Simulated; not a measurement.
## TaSe2 (1T sheet): Hubbard U and Hund's J by constrained RPA

How strongly is the local Coulomb interaction screened in TaSe2 (1T sheet)?

Calculated with an electronic-structure code; non-magnetic PBE, then constrained RPA, plane waves, PAW.

**1. Starting point**

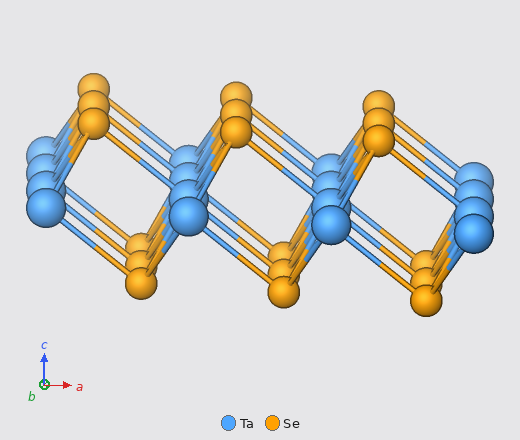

The starting structure, seen nearly edge on (tantalum blue, selenium orange). 3×3×1 cells are drawn. Some periodic images of atoms are drawn too.

The cell holds 3 atoms: 1 Ta and 2 Se. Its edges and angles: a = 3.530 Å, b = 3.530 Å, c = 29.947 Å, α = 90.0°, β = 90.0°, γ = 120.0°. Vacuum lies along c.

The structure was relaxed with PBE. The structure was generated from a model, not taken from a measurement. At the settings of the band run the largest force is still 0.14 eV/Å. The runs that relaxed it are not among those shown. The program's search for lower electronic states was switched off, so nothing shows that the state found is the lowest. Spin-orbit coupling is left out unless a step names it. The default PAW set here is soft_2. Its files were made with PBE. The Coulomb interaction is cut off across the vacuum.

**2. PBE bands and orbital weights**

This step: DFT, PBE, plane waves, PAW.

File input.yaml:

```yaml
crystal:
  lattice:
    - [0.0, 2.49597333, 2.49597333]
    - [2.49597333, -2.49597333, 0.0]
    - [17.28985399, 17.28985399, -17.28985399]
  atoms:
    - { symbol: Ta, position: [0.0, 0.0, 0.3184544851] }
    - { symbol: Se, position: [0.3333333333, 0.6666666667, 0.3729018193] }
    - { symbol: Se, position: [0.6666666667, 0.3333333333, 0.2640071508] }
  periodic: [true, true, false]
kpoints:
  mp_grid: { grid: [9, 9, 1] }
  band_path:
    path:
      - [0.0, 0.0, 0.0]
      - [0.5, 0.0, 0.0]
      - [0.33333333, 0.33333333, 0.0]
      - [0.0, 0.0, 0.0]
    npoints: 10
hamiltonian:
  xc: pbe
scf:
  occupations: { method: gaussian, width: 0.08 }
  n_extra_bands: 19
  max_iter: 150
  lower_state_search: "off"
output:
  eigenvalues: true
  forces: true
  stress: true
  fatbands: true
  write_density: true
  write_potential: true
  elf: true
  volumetric_format: npy
```

Launch:

```sh
$ dft run input.yaml --threads 8 --pin off --max-ram 14745MiB --backend cpu --events-out ev --progress --plain --runs-dir out
```

Numbers of over 12 decimals in the logs are rounded to 6 here.

Log:

```text
scf.n_extra_bands = 19 over 23 filled bands (N_el = 45.0): the run solves 42 bands
Engine: dft, aarch64-unknown-linux-gnu
Pseudopotentials: kind: paw
Pseudopotential: Ta, paw, valence charge 13, recommended cutoff 420 eV (normal), Ta.paw
Pseudopotential: Se, paw, valence charge 16, recommended cutoff 420 eV (normal), Se.paw
Functional definition: PBE
  parameter kappa = 0.804
  parameter beta = 0.066725
  exchange = pbe_x(kappa = kappa, mu = beta*pi^2/3)
  correlation = pbe_c(beta = beta)
Crystal: 3 atoms, lattice volume = 323.141 Å³
Basis set: ecut = 420 eV, 6299 PW (Γ), exchange–correlation on 48×48×432 points (8 copies of the dense FFT grid, shifted against one another)
Bands: 42, of which v1, the nominal top of the filled ones, is band 23 counted from 1 (22 counted from 0)
Symmetry: 12 space group operations
Space group: P-3m1 (ITA 164), of the structure as read, at distance tolerance 6.9e-5 Å
k-points: 12 of 81
Non-local potential: Ta, projectors of the file, l = 0: 3, l = 1: 2, l = 2: 2, l = 3: 1
Non-local potential: Se, projectors of the file, l = 0: 2, l = 1: 2, l = 2: 3, l = 3: 1
PAW form: soft (Blöchl's): semilocal exchange-correlation on the pseudo side does not see the compensation charge
PAW one-centre angular grid: Ta, 590 points (default); XC on 64 Gauss nodes
PAW one-centre angular grid: Se, 590 points (default); XC on 64 Gauss nodes
Initial density: superposition of atomic densities (neutral atoms: chi_scale 0, normalization atom), corrected by the library's trained network
Initial wavefunctions: pseudopotential atomic-orbital guess
Functional: x = pbe(κ = 0.804, μ = 0.219515), c = pbe(β = 0.066725)
SCF iter   1: F=—  HF=-20872.775312 eV  |F-HF|=—  |Δ(HF+E_count)|=         —  Δρ=8.98e-4  dr2=3.42e-3  ethr=1.77e-3  ⟨swp⟩=10.6  Hψ=3240  notcnv=0  defer=93
preconditioner: auto → LDOS  [insulator: Δε(μ)=0.157 eV  Ē_g=12.779 eV  σ=0.080 eV  W_gap=0.64  n_scr=18 (ndim 8)  ℏωp=8.5 eV  f_vac=0.768  D(μ)=2.43/eV (n_scr^D=10)  ε∞_Penn≈1.4  β→1.0]
SCF iter   2: F=—  HF=-20872.771549 eV  |F-HF|=—  |Δ(HF+E_count)|=   3.76e-3  Δρ=3.28e-4  dr2=5.75e-4  ethr=7.61e-6  ⟨swp⟩=3.9  Hψ=1110  notcnv=0  defer=167
SCF iter   3: F=—  HF=-20872.771566 eV  |F-HF|=—  |Δ(HF+E_count)|=   1.62e-5  Δρ=1.10e-4  dr2=9.97e-5  ethr=1.28e-6  ⟨swp⟩=3.7  Hψ=702  notcnv=0  defer=167
SCF iter   4: F=—  HF=-20872.771647 eV  |F-HF|=—  |Δ(HF+E_count)|=   8.10e-5  Δρ=5.47e-5  dr2=1.72e-5  ethr=2.21e-7  ⟨swp⟩=2.9  Hψ=718  notcnv=0  defer=167
SCF iter   5: F=—  HF=-20872.771646 eV  |F-HF|=—  |Δ(HF+E_count)|=   5.04e-7  Δρ=1.63e-5  dr2=2.54e-6  ethr=3.82e-8  ⟨swp⟩=3.1  Hψ=645  notcnv=0  defer=167
SCF iter   6: F=—  HF=-20872.771646 eV  |F-HF|=—  |Δ(HF+E_count)|=   9.49e-8  Δρ=4.20e-6  dr2=1.18e-7  ethr=5.65e-9  ⟨swp⟩=3.1  Hψ=532  notcnv=0  defer=167
SCF iter   7: F=-20872.771646 eV  HF=-20872.771646 eV  |F-HF|=7.32e-9  |Δ(HF+E_count)|=   5.97e-8  Δρ=1.11e-6  dr2=9.94e-9  ethr=2.22e-10  ⟨swp⟩=30.9  Hψ=6068  notcnv=0
SCF 1 converged in 7 iterations: F = -20872.771646 eV  dr2 = 9.94e-9
  greatest PAW one-centre occupation: 1.000 electrons in one spin orbital (limit 2), on the Se atom at site 2 (counted from 0), in its partial waves of l = 2
NSCF: frozen V_eff on 31 k-points
SCF converged after 7 iterations
Free energy (F): -20872.771646 eV
Harris-Foulkes:  -20872.771646 eV  (|F-HF|=7.32e-9)
Internal energy: -20872.763786 eV  (E = F + TS)
E sigma→0 (E₀):  -20872.767716 eV
Entropy (-TS):   -0.007860 eV (-2.620 meV/atom)
Fermi energy:    -4.733091 eV
--- Per-component energies (eV) ---
  E_band       = -1613.363829
  E_kinetic    = 601.830086
  E_local      = -104042.552404  (includes V_loc(G=0)·N_el)
  E_nonlocal   = -1177.645252
  E_hartree    = 51539.926489
  E_xc         = -426.810077
  E_vxc        = -400.266419  (∫ρ·V_xc dr)
  E_paw        = -12218.826885  (= ΣΔE_a)
  E_vpaw       = 325.400900  (= ΣTr[D̂ρ^β])
  E_aug_tail   = -0.001032  (compensation charges beyond the density's cutoff)
  E_ewald      = 44851.315289
  E_smearing   = -0.007860  (= −TS)
  E_closure    = -0.000000  (closes the sum)
  Σ components = -20872.771646   (vs F -20872.771646, Δ=0.00e0)
--- Forces (eV/Å), atoms counted from 1 ---
  atom   1  Ta     0.00000000     0.00000000    -0.00000000
  atom   2  Se     0.08078215     0.08078215    -0.08078215
  atom   3  Se    -0.08078215    -0.08078215     0.08078215
  max |Σ_I F_I| component: 1.39e-17 eV/Å
--- 2D stress c σ (N/m, compression-positive) ---
       -0.281395       0.140697      -0.140697
        0.140697      -0.281395      -0.140697
       -0.140697      -0.140697      -0.281395
  P = ½ c Tr σ = -0.4221 N/m
--- Band table (eV; the first three rows and the last of 12) ---
  k-point 0: bands = [... 19 lower, -7.0297, -4.9255, -4.9255, -4.5953, -4.5953, -4.4584, -0.9375 (-0.9378°), -0.7845 (-0.7845°), ... 15 higher]
  k-point 1: bands = [... 19 lower, -6.6476, -6.2970, -5.6400, -4.6499, -3.8782, -3.8537, -1.4855 (-1.4855°), -0.8659 (-0.8659°), ... 15 higher]
  k-point 2: bands = [... 19 lower, -7.7660, -6.5056, -6.2168, -5.0594, -3.3520, -3.2894, -1.7501, -0.8587 (-0.8587°), ... 15 higher]
  k-point 11: bands = [... 19 lower, -7.9940, -7.9940, -7.9543, -3.5317, -3.2321, -3.2321, -0.8118, -0.8118, ... 15 higher]
  ° read free of the cell's end (the report's vacuum.weakly_bound_levels)
```

It took 5.5 s on 8 threads of Arm Neoverse V2, shared host; peak memory 0.93 GiB.

The electronic bands at the labelled points (eV, zero at the Fermi level):

| point | band 19 | band 20 | band 21 | band 22 | band 23 | band 24 | band 25 | band 26 |
| --- | --- | --- | --- | --- | --- | --- | --- | --- |
| Γ | -3.19 | -2.30 | -0.19 | -0.19 | 0.14 | 0.14 | 0.27 | 3.80 |
| M | -3.88 | -3.31 | -2.56 | -1.56 | -0.97 | 2.02 | 2.50 | 4.10 |
| K | -4.76 | -3.26 | -3.26 | -3.22 | 1.20 | 1.50 | 1.50 | 3.92 |
| Γ | -3.19 | -2.30 | -0.19 | -0.19 | 0.14 | 0.14 | 0.27 | 3.80 |

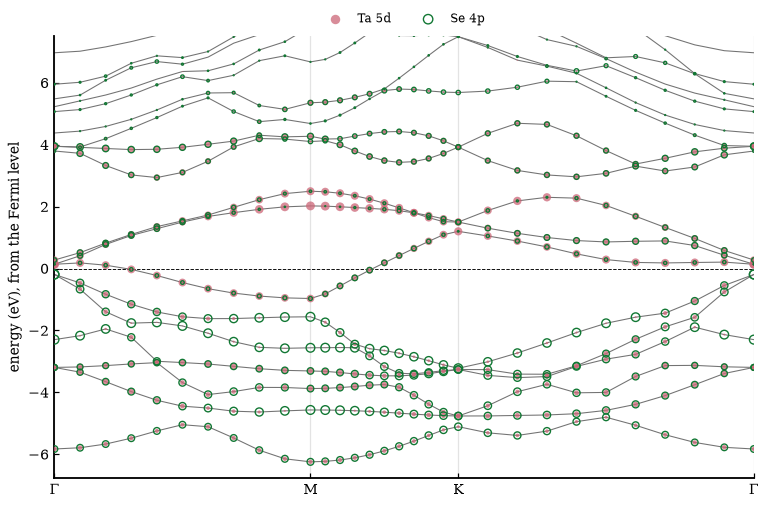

Electronic bands along the path; dots are coloured as in the legend, and their area grows with the weight.

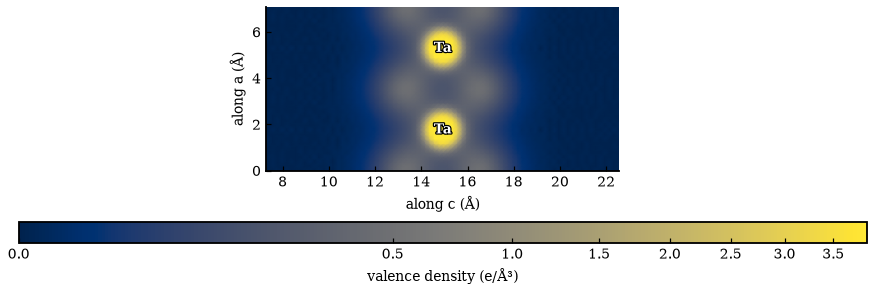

Valence density in the ca plane at fractional y = 0.000, with atoms of Ta within 0.2 Å of it. It is the smooth field of the valence electrons, not physical close to the nuclei. The map starts off the cell's origin, so that atoms lie inside it. The colour scale is stretched toward low values. The far vacuum is left out of the map.

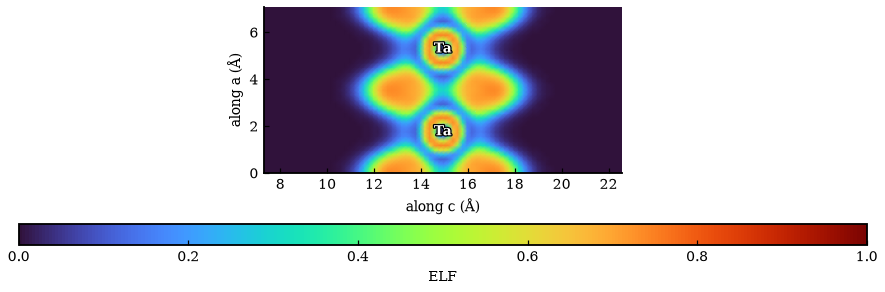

ELF in the ca plane at fractional y = 0.000, with atoms of Ta within 0.2 Å of it. It is the smooth field of the valence electrons, not physical close to the nuclei. The map starts off the cell's origin, so that atoms lie inside it. The far vacuum is left out of the map.

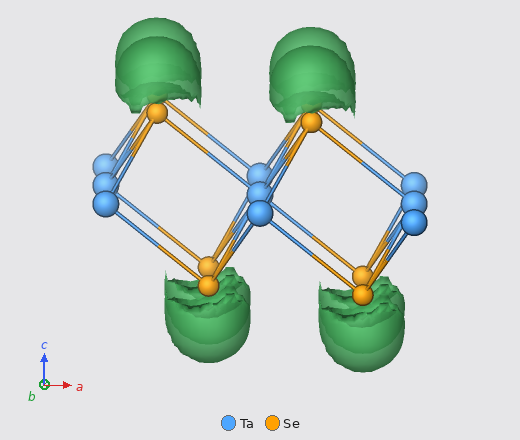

Surface of ELF = 0.8. 2×2×1 cells are drawn.

**3. Constrained RPA: Ta t2g, bands v1 to c2, 6×6×1 mesh, medium accuracy**

Constrained RPA screens the interaction with every transition except those inside the target bands, which a later many-body model would treat itself.

This step: constrained RPA on PBE, plane waves, PAW.

input.yaml, the sections that differ from step 2:

```yaml
kpoints:
  mp_grid: { grid: [9, 9, 1] }
output:
  crpa:
    kmesh: [6, 6, 1]
    target_bands: [v1, c2]
    projections: [{ species: Ta, l: d, shell: 5, orbitals: [dxz, dyz, dxy] }]
  local_orbitals:
    kmesh: [12, 12, 1]
    orbitals: [{ species: Ta, l: d, shell: 5, orbitals: [dxz, dyz, dxy] }]
    window: { bands: [v1, c2] }
    seedname: lo
# crystal, hamiltonian, scf: as in step 2
```

Log:

```text
[...]
Crystal: 3 atoms, lattice volume = 323.141 Å³
Basis set: ecut = 420 eV, 6299 PW (Γ)
Bands: 42, of which v1, the nominal top of the filled ones, is band 23 counted from 1 (22 counted from 0)
Symmetry: 12 space group operations
[...]
k-points: 12 of 81
[...]
SCF iter   1: F=—  HF=-20872.775379 eV  |F-HF|=—  |Δ(HF+E_count)|=         —  Δρ=8.98e-4  dr2=3.43e-3  ethr=1.77e-3  ⟨swp⟩=10.6  Hψ=3240  notcnv=0  defer=93
[...]
SCF iter   7: F=-20872.771658 eV  HF=-20872.771658 eV  |F-HF|=6.86e-9  |Δ(HF+E_count)|=   3.58e-8  Δρ=1.14e-6  dr2=1.09e-8  ethr=2.22e-10  ⟨swp⟩=20.1  Hψ=3970  notcnv=0
SCF 1 converged in 7 iterations: F = -20872.771658 eV  dr2 = 1.09e-8
[...]
NSCF: frozen V_eff on 22 k-points
[...]
cRPA screening: q 1/36
cRPA screening: q 2/36
cRPA screening: q 8/36 (q-point 3)
cRPA screening: q 14/36 (q-point 4)
cRPA screening: q 17/36 (q-point 8)
cRPA screening: q 23/36 (q-point 9)
cRPA screening: q 35/36 (q-point 15)
SCF converged after 7 iterations
Free energy (F): -20872.771658 eV
[...]
Internal energy: -20872.763798 eV  (E = F + TS)
E sigma→0 (E₀):  -20872.767728 eV
Entropy (-TS):   -0.007860 eV (-2.620 meV/atom)
Fermi energy:    -4.732985 eV
[...]
--- Band table (eV; the first three rows and the last of 12) ---
  k-point 0: bands = [... 19 lower, -7.0296, -4.9254, -4.9254, -4.5952, -4.5952, -4.4582, -0.9357, -0.7844, ... 15 higher]
  k-point 1: bands = [... 19 lower, -6.6475, -6.2969, -5.6399, -4.6497, -3.8781, -3.8535, -1.4852, -0.8658, ... 15 higher]
  k-point 2: bands = [... 19 lower, -7.7659, -6.5055, -6.2167, -5.0593, -3.3519, -3.2893, -1.7498, -0.8586, ... 15 higher]
  k-point 11: bands = [... 19 lower, -7.9939, -7.9939, -7.9542, -3.5316, -3.2320, -3.2320, -0.8117, -0.8117, ... 15 higher]
  the weakly bound empty levels are not read free of the cell's end (no_gap_told)
--- cRPA (band scheme, projected local orbitals): target bands 23..25 (1-based), 3 Wannier function(s), 6×6×1 mesh, 50 bands' worth read of 55 solved, ecut_chi 136.0 eV, v(q+G=0) probe_charge, pair densities all_electron ---
  bands read: the sum over 50 bands ends inside a degenerate multiplet in 2 slots, whose members it reads at an even weight; the widest, k=14: bands 50 to 51 (counted from 1) at 1/2 each
  χ-basis size per q: N_G = 1150..1178
  window electrons = 1.0000, filled by tetrahedron_uncorrected; constrained ε̄⁻¹(q = 0, 0) head = 0.288374; min gauge Gram eig = 0.5019
  Kanamori averages over each shell's own Wannier functions (sites counted from 0, functions from 1):
    Site 0, 5D, 3 of 5 d orbitals (Wannier functions 1, 2, 3; wannier90's mr 2, 3, 5):
      screened: U = 1.5707 eV, U' = 1.1178 eV, J = 0.2064 eV
      screened, to within: U = 1.9e-3 eV, U' = 1.9e-3 eV, J = 3.5e-4 eV
      bare: V = 8.7736 eV, V' = 8.0761 eV, J = 0.3000 eV
  Hermiticity witness max|P − P†| over intra, direct and exchange elements: 8.88e-15 eV (screened), 2.51e-17 eV (bare)
  Reality witness max|Im| over intra, direct and exchange elements: 7.32e-17 eV (screened), 3.01e-17 eV (bare)
```

Elapsed: 89 s, on 8 threads; peak memory 2.8 GiB; 11 min of CPU time.

Numbers from this step:

```yaml
u: 1.571 eV
u_prime_inter_orbital: 1.118 eV
j: 0.2064 eV
bare_v: 8.774 eV
bare_j: 0.3000 eV
stated_bound_on_u: 0.001863 eV
u_over_bare_v: 0.1790
electrons_in_the_window: 1.0000
head_of_the_constrained_inverse_dielectric_matrix: 0.2884
least_eigenvalue_of_the_projection_s_overlap: 0.5019
target_functions: 3
bands_in_the_sums: 50
r_m_s_miss_of_the_model_bands: 0.01834 eV
width_of_the_target_bands: 3.465 eV
weight_of_the_projected_orbitals_in_the_window: 0.7437
```

On the Ta t2g shell, screening brings the on-site interaction from 8.8 eV down to U = 1.57 eV.

Kanamori averages over each shell's functions. Crpa shells, by row:

| site | element | shell | orbitals | U (eV) | U' (eV) | J (eV) | bare V (eV) | bare V' (eV) | bare J (eV) | bound on U (eV) |
| --- | --- | --- | --- | --- | --- | --- | --- | --- | --- | --- |
| 1 | Ta | 5D | 3 | 1.571 | 1.118 | 0.2064 | 8.774 | 8.076 | 0.3 | 0.001863 |

Density-density elements U_iijj, eV. U matrix, by row:

| orbital | Ta1 dxz | Ta1 dyz | Ta1 dxy |
| --- | --- | --- | --- |
| Ta1 dxz | 1.571 | 1.118 | 1.118 |
| Ta1 dyz | 1.118 | 1.571 | 1.118 |
| Ta1 dxy | 1.118 | 1.118 | 1.571 |

Exchange elements U_ijji, eV. J matrix, by row:

| orbital | Ta1 dxz | Ta1 dyz | Ta1 dxy |
| --- | --- | --- | --- |
| Ta1 dxz | - | 0.206 | 0.206 |
| Ta1 dyz | 0.206 | - | 0.206 |
| Ta1 dxy | 0.206 | 0.206 | - |

Projected local orbitals of the target window. Electronic bands along the path, in eV, zero at the Fermi level; # counts the bands kept:

| point | #1 | #2 | #3 |
| --- | --- | --- | --- |
| Γ | 0.14 | 0.14 | 0.27 |
| M | -0.97 | 2.02 | 2.50 |
| K | 1.20 | 1.50 | 1.50 |
| Γ | 0.14 | 0.14 | 0.27 |

The same for Kohn-Sham, solved directly:

| point | #1 | #2 | #3 |
| --- | --- | --- | --- |
| Γ | 0.14 | 0.14 | 0.27 |
| M | -0.97 | 2.02 | 2.50 |
| K | 1.20 | 1.50 | 1.50 |
| Γ | 0.14 | 0.14 | 0.27 |

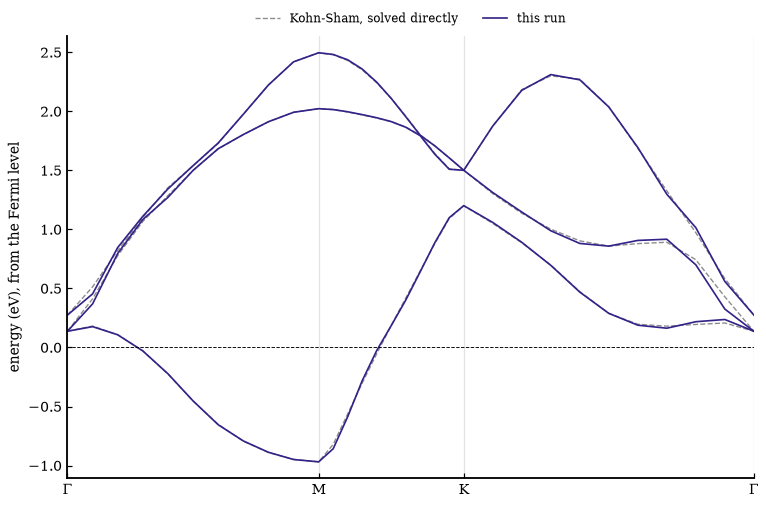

Electronic bands along the path; dashed: Kohn-Sham, solved directly.

Onsite levels, by row:

| orbital | level less Fermi level (eV) |
| --- | --- |
| Ta1 dxz | 1.111 |
| Ta1 dyz | 1.111 |
| Ta1 dxy | 1.111 |

Largest distinct elements between sites. Hoppings, by row:

| from | to | cell | distance (Å) | t (eV) |
| --- | --- | --- | --- | --- |
| Ta1 dxy | Ta1 dxy | 0 1 0 | 3.53 | -0.5965 |
| Ta1 dyz | Ta1 dyz | 0 -1 0 | 3.53 | 0.1457 |
| Ta1 dyz | Ta1 dyz | 2 0 0 | 7.06 | -0.0579 |
| Ta1 dyz | Ta1 dxy | -1 1 0 | 6.114 | 0.055 |
| Ta1 dyz | Ta1 dyz | 3 0 0 | 10.59 | -0.0527 |
| Ta1 dyz | Ta1 dxz | 0 1 0 | 3.53 | 0.0522 |
| Ta1 dxz | Ta1 dxy | 1 -2 0 | 9.339 | -0.033 |
| Ta1 dxy | Ta1 dyz | 0 1 0 | 3.53 | 0.0288 |
| Ta1 dxy | Ta1 dxy | 0 -4 0 | 14.12 | -0.0265 |
| Ta1 dxz | Ta1 dxz | -5 -5 0 | 17.65 | -0.0175 |
| Ta1 dxz | Ta1 dxy | 2 0 0 | 7.06 | 0.0166 |
| Ta1 dxz | Ta1 dxz | -1 1 0 | 6.114 | 0.0147 |

[end of part 1 of 2]

[Paths, hosts, dates, memory and timing lines, banners, echoed tables and standing remarks are left out of the program output.]

[Logs are printed without paths, hosts, clocks, repeated set-up lines and the standing remarks that a program may print on its own settings, such as how far it seeks lower states.]

[Runs of the session that timed out or met a known fault of the program may be left out.]

[Hosts, paths, dates, database ids (printed as entryN), source tags and the programs' standing remarks are cut or masked in the printed files.]
